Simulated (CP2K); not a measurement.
# A workflow on CH5AsN2Si (SMILES [H]/N=C1/[SiH2]N[AsH]1)

Wanted: a geometry optimisation (GFN1-xTB), then molecular dynamics (GFN1-xTB) of CH5AsN2Si. 

The calculation is run with CP2K 2026.2.

2 further runs of the same task are left out: 2 that didn't finish.

## Step 1: Starting point

The species is CH5AsN2Si (10 atoms), meant as a singlet with charge 0. SMILES: `[H]/N=C1/[SiH2]N[AsH]1`. The shape comes from a force field and isn't a relaxed structure. The run starts from this shape.

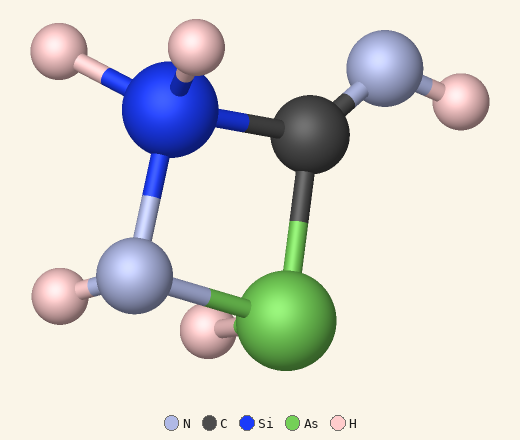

The structure, seen from a chosen angle (nitrogen light blue, carbon dark grey, silicon blue, arsenic green, hydrogen pink).

## Step 2: A geometry optimisation at GFN1-xTB (run 1)

job.inp reads:

```
&GLOBAL
   PROJECT_NAME job
   RUN_TYPE GEO_OPT
   PRINT_LEVEL LOW
&END

&FORCE_EVAL
   METHOD QUICKSTEP
   &DFT
      ! Quickstep
      &QS
         METHOD XTB
         EPS_DEFAULT 1.0E-10
         &XTB
            GFN_TYPE TBLITE
            &TBLITE
               METHOD GFN1
            &END
            CHECK_ATOMIC_CHARGES F
         &END
      &END
      &POISSON
         PERIODIC NONE
         POISSON_SOLVER ANALYTIC
      &END
      &SCF
         SCF_GUESS ATOMIC
         EPS_SCF 1.0E-07
         MAX_SCF 150
         ADDED_MOS 4
         &DIAGONALIZATION
            ALGORITHM STANDARD
         &END
         &MIXING
            METHOD DIRECT_P_MIXING
            ALPHA 0.4
         &END
         &SMEAR ON
            METHOD FERMI_DIRAC
            ELECTRONIC_TEMPERATURE [K] 300
         &END
      &END
      &PRINT
         &MOMENTS
            PERIODIC F
            REFERENCE COM
            MAX_MOMENT 1
         &END
         &MULLIKEN OFF
         &END
         &HIRSHFELD OFF
         &END
      &END
   &END
   &SUBSYS
      ! vacuum box
      &CELL
         ABC 14.7 13.7 12.9
         PERIODIC NONE
      &END
      &COORD
         N     -1.928500     0.229600     1.046700
         C     -0.953500     0.015700     0.313600
         Si     0.363600     1.002900    -0.499600
         N      1.284200    -0.412100    -1.136000
         As    -0.082400    -1.614300    -0.431000
         H     -2.578200    -0.476500     1.366000
         H     -0.097800     1.858300    -1.558500
         H      1.268700     1.711900     0.500800
         H      2.091200    -0.533300    -0.537400
         H      0.715900    -1.833300     0.938300
      &END
      &TOPOLOGY
         &CENTER_COORDINATES
         &END
      &END
   &END
&END

&MOTION
   &GEO_OPT
      OPTIMIZER LBFGS
      MAX_ITER 100
      MAX_FORCE 4.5E-04
      RMS_FORCE 3.0E-04
   &END
   &PRINT
      &TRAJECTORY
         &EACH
            GEO_OPT 1
         &END
      &END
      &FORCES ON
         &EACH
            GEO_OPT 1
         &END
      &END
      &RESTART OFF
      &END
      &RESTART_HISTORY OFF
      &END
   &END
&END
```

The run is started by

```sh
OMP_NUM_THREADS=1 cp2k.psmp -i job.inp > job.out 2>&1
```

Standard output:

```text
CP2K| version string:                                       CP2K version 2026.2
[...]
 GLOBAL| Method name                                                        CP2K
[...]
 GLOBAL| Run type                                                        GEO_OPT
[...]
                             - Atoms:                                         10
[...]
                             - Spherical basis functions:                     40
[...]
 Number of electrons:                                                         28
[...]
  *** SCF run converged in    69 steps ***
[...]
 ENERGY| Total FORCE_EVAL ( QS ) energy [hartree]            -15.371295210189905
[...]
 OPT| Step number                                                              1
[...]
 OPT| Total energy [hartree]                                      -15.3788311188
[...]
 OPT| Step number                                                             46
[...]
 OPT| Total energy [hartree]                                      -15.4025741986
[...]
 OPT| Step number                                                             47
[...]
 OPT| Total energy [hartree]                                      -15.4025760491
[...]
 ***                    GEOMETRY OPTIMIZATION COMPLETED                      ***
[...]
  *** SCF run converged in     1 steps ***
[...]
  Fermi energy:                                                -0.31572032942641
[...]
 TB_DIPOLE| Moment [Debye]          0.62124879      -1.59372317      -0.37267583
 TB_DIPOLE| Derivative [a.u.]       0.00000000       0.00000000       0.00000000
 ENERGY| Total FORCE_EVAL ( QS ) energy [hartree]            -15.402576049075039
[...]
```

Wall time 2 s (1 thread of AMD EPYC 9R45 (Zen 5), shared host); peak memory 0.19 GiB.

Steps, from the record of the run:

| step | energy from the first frame kept (eV) |
| --- | --- |
| 0 | 0.0000 |
| 2 | -0.3097 |
| 4 | -0.3982 |
| 6 | -0.5691 |
| 8 | -0.7196 |
| 10 | -0.7549 |
| 12 | -0.7942 |
| 14 | -0.8151 |
| 16 | -0.8269 |
| 18 | -0.8323 |
| 20 | -0.8345 |
| 22 | -0.8354 |
| 24 | -0.8371 |
| 26 | -0.8383 |
| 28 | -0.8394 |
| 30 | -0.8410 |
| 32 | -0.8448 |
| 34 | -0.8478 |
| 36 | -0.8488 |
| 38 | -0.8497 |
| 40 | -0.8502 |
| 42 | -0.8508 |
| 44 | -0.8510 |
| 46 | -0.8511 |
| 47 | -0.8512 |

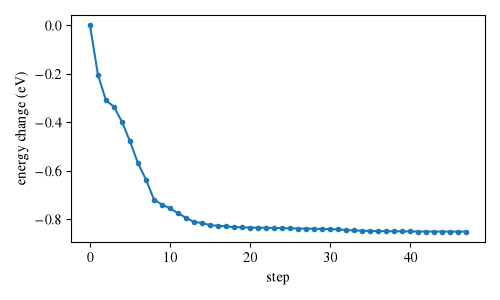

Energy along the run.

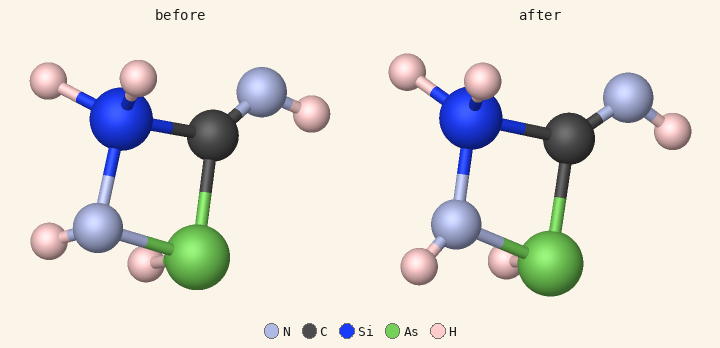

Before and after, at one scale.

After the run. Bond lengths: N1–C2 1.262 Å, C2–Si3 1.904 Å, Si3–N4 1.725 Å, C2–As5 2.031 Å, N4–As5 1.937 Å, N1–H6 1.022 Å, Si3–H7 1.450 Å, Si3–H8 1.450 Å, N4–H9 1.004 Å, As5–H10 1.510 Å. Some angles: N1–C2–Si3 138.3°, N1–C2–As5 128.6°, Si3–C2–As5 93.1°, C2–Si3–N4 86.6°, Si3–N4–As5 102.4°, C2–As5–N4 77.8°, C2–N1–H6 116.3°, C2–Si3–H7 116.2°, C2–Si3–H8 114.3°, N4–Si3–H7 114.9°.

## Step 3: Molecular dynamics at GFN1-xTB (NVE dynamics) (run 2)

calc.py reads:

```python
import numpy as np
from ase import Atoms
from ase.calculators.cp2k import CP2K
from ase import units
from ase.md.verlet import VelocityVerlet
from ase.md.velocitydistribution import MaxwellBoltzmannDistribution, Stationary, ZeroRotation

atoms = Atoms(['N', 'C', 'Si', 'N', 'As', 'H', 'H', 'H', 'H', 'H'],
              positions=[(5.540855, 7.042575, 7.450400),
                         (6.657841, 6.875193, 6.887055),
                         (8.053971, 7.941146, 6.152519),
                         (8.826541, 6.457590, 5.730460),
                         (7.587295, 5.133528, 6.410610),
                         (5.034025, 6.194605, 7.711432),
                         (7.693179, 8.781909, 5.027986),
                         (8.778604, 8.730059, 7.130093),
                         (9.613431, 6.142122, 5.193184),
                         (8.232458, 5.025172, 7.771662)])
atoms.set_cell([14.6, 13.8, 12.7])
atoms.center()
template = """
&FORCE_EVAL
    METHOD QUICKSTEP
    &DFT
        &QS
            METHOD XTB
            EPS_DEFAULT 1.0E-10
            &XTB
                GFN_TYPE TBLITE
                &TBLITE
                    METHOD GFN1
                &END TBLITE
                CHECK_ATOMIC_CHARGES F
            &END XTB
        &END QS
        &POISSON
            PERIODIC NONE
            POISSON_SOLVER ANALYTIC
        &END POISSON
        &SCF
            SCF_GUESS ATOMIC
            EPS_SCF 1.0E-07
            MAX_SCF 150
            ADDED_MOS 4
            &DIAGONALIZATION
                ALGORITHM STANDARD
            &END DIAGONALIZATION
            &MIXING
                METHOD DIRECT_P_MIXING
                ALPHA 0.4
            &END MIXING
            &SMEAR ON
                METHOD FERMI_DIRAC
                ELECTRONIC_TEMPERATURE [K] 300
            &END SMEAR
        &END SCF
        &PRINT
            &MOMENTS
                PERIODIC F
                REFERENCE COM
                MAX_MOMENT 1
            &END MOMENTS
            &MULLIKEN OFF
            &END MULLIKEN
            &HIRSHFELD OFF
            &END HIRSHFELD
        &END PRINT
    &END DFT
    &SUBSYS
    &END SUBSYS
&END FORCE_EVAL
"""
calc = CP2K(command="cp2k.psmp -s", label="molecule", inp=template, basis_set=None, basis_set_file=None, potential_file=None, pseudo_potential=None, xc=None, cutoff=None, max_scf=None, charge=None, uks=False,
            force_eval_method=None, print_level="LOW", poisson_solver=None, stress_tensor=False)
atoms.calc = calc
MaxwellBoltzmannDistribution(atoms, temperature_K=300, rng=np.random.default_rng(9204))
Stationary(atoms)
ZeroRotation(atoms)
dyn = VelocityVerlet(atoms, timestep=1 * units.fs, trajectory="md.traj")
def report():
    print(f"{dyn.nsteps:4d} {atoms.get_potential_energy():16.6f} {atoms.get_kinetic_energy():10.6f} {atoms.get_temperature():8.1f}")
dyn.attach(report)
print("step   Epot/eV   Ekin/eV   T/K")
dyn.run(50)
```

The run is started by

```sh
OMP_NUM_THREADS=1 python calc.py
```

Standard output, shortened:

```text
calc.py:76: DeprecationWarning: Use thermalize_momenta
  MaxwellBoltzmannDistribution(atoms, temperature_K=300, rng=np.random.default_rng(9204))
step   Epot/eV   Ekin/eV   T/K
   0      -419.125409   0.343055    265.4
   1      -419.092161   0.312674    241.9
   2      -419.028422   0.252567    195.4
   3      -418.989417   0.214786    166.2
   4      -418.993859   0.217147    168.0
   5      -419.010175   0.230026    178.0
   6      -418.991067   0.211484    163.6
   7      -418.949293   0.174349    134.9
   8      -418.945317   0.168679    130.5
   9      -418.957447   0.176887    136.8
  10      -418.930039   0.151056    116.9
  11      -418.880043   0.104421     80.8
  12      -418.856240   0.081885     63.3
  13      -418.878110   0.101987     78.9
  14      -418.918401   0.138679    107.3
  15      -418.925275   0.144319    111.7
  16      -418.887961   0.111688     86.4
  17      -418.873880   0.099667     77.1
  18      -418.910970   0.132225    102.3
  19      -418.938694   0.158780    122.8
  20      -418.933637   0.155952    120.6
  21      -418.925054   0.149051    115.3
  22      -418.938225   0.161863    125.2
  23      -418.966886   0.188192    145.6
  24      -418.976079   0.195548    151.3
  25      -418.944381   0.167056    129.2
  26      -418.921800   0.148624    115.0
[... 11 lines of this table left out ...]
  38      -418.986711   0.206601    159.8
  39      -418.948846   0.172021    133.1
  40      -418.919212   0.144207    111.6
  41      -418.926023   0.150111    116.1
  42      -418.955102   0.176159    136.3
  43      -418.962044   0.181410    140.3
  44      -418.927917   0.151018    116.8
  45      -418.906755   0.132253    102.3
  46      -418.929461   0.150425    116.4
  47      -418.937129   0.156753    121.3
  48      -418.906059   0.128774     99.6
  49      -418.877609   0.102712     79.5
  50      -418.887631   0.112191     86.8
```

molecule.out:

```text
CP2K| version string:                                       CP2K version 2026.2
 CP2K| Input file name                                              molecule.inp

[... 139 lines left out ...]
  Electrostatic energy:                                         0.03710009836975
[... 49 lines left out ...]
  Non-self consistent dispersion energy:                       -0.00427218194422
[... 50 lines left out ...]
  Fermi energy:                                                -0.31128448843454
[... 49 lines left out ...]
  Total energy (extrapolated to T->0):                        -15.39757840734881
[... 49 lines left out ...]
 TB_DIPOLE| Ref. Point [Bohr]      14.19178568      11.66396108      12.07500485
[... 48 lines left out ...]
 TB_DIPOLE| Moment [Debye]          0.66018015      -1.39805838      -0.39465500
[... 62 lines left out ...]
  Step     Update method      Time    Convergence         Total energy    Change
[... 13 lines left out ...]
  *** SCF run converged in    11 steps ***

  Core Hamiltonian energy:                                    -15.57097468398649
  Repulsive potential energy:                                   0.14172534179779
  Electrostatic energy:                                         0.03742567574129
  Self-consistent dispersion energy:                            0.00000000000000
  Non-self consistent dispersion energy:                       -0.0042802
```

Run time: 2.4 s. Hardware: 1 thread of AMD EPYC 9R45 (Zen 5), shared host; peak memory 0.19 GiB.

Step by step:

| step | potential energy change (eV) | largest force (eV/Å) | temperature (K) |
| --- | --- | --- | --- |
| 0 | 0.0000 | 0.0116 | 265 |
| 3 | 0.1360 | 1.9155 | 166 |
| 6 | 0.1343 | 2.0871 | 164 |
| 9 | 0.1680 | 1.1598 | 137 |
| 12 | 0.2692 | 2.4458 | 63 |
| 15 | 0.2001 | 1.6938 | 112 |
| 18 | 0.2144 | 1.6941 | 102 |
| 21 | 0.2004 | 2.5023 | 115 |
| 24 | 0.1493 | 1.9406 | 151 |
| 27 | 0.1632 | 1.7530 | 143 |
| 30 | 0.1395 | 2.4257 | 162 |
| 33 | 0.1486 | 1.7005 | 153 |
| 36 | 0.1830 | 2.1084 | 129 |
| 39 | 0.1766 | 1.6392 | 133 |
| 42 | 0.1703 | 1.2120 | 136 |
| 45 | 0.2187 | 3.1657 | 102 |
| 48 | 0.2193 | 1.3244 | 100 |
| 50 | 0.2378 | 1.8860 | 87 |

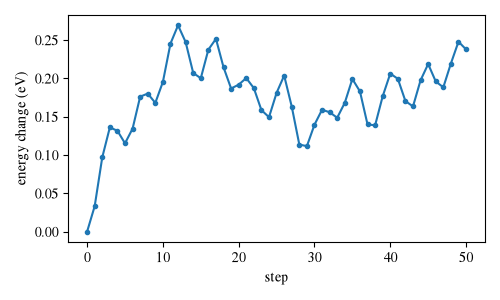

Energy along the run.

## Step 4: Results

| quantity | value |
| --- | --- |
| run 1, GFN1-xTB: total energy at the end | -15.40258 Eh |
| run 1, GFN1-xTB: dipole moment (from atomic charges alone) | 1.75 D |
| run 2, GFN1-xTB: potential energy of the last frame | -15.39384 Eh |

What this shows: The dipole (run 1, GFN1-xTB) comes from point charges on the atoms alone, without atomic dipoles, so it is partial. The optimisation (run 1, GFN1-xTB) took 47 steps and changed the energy by -0.851 eV. The run spans only 50 fs, so it is not equilibrated: the temperature averages 132 K over its second half, against 265 K at the start, as kinetic energy flows into the vibrations of a start near a minimum.
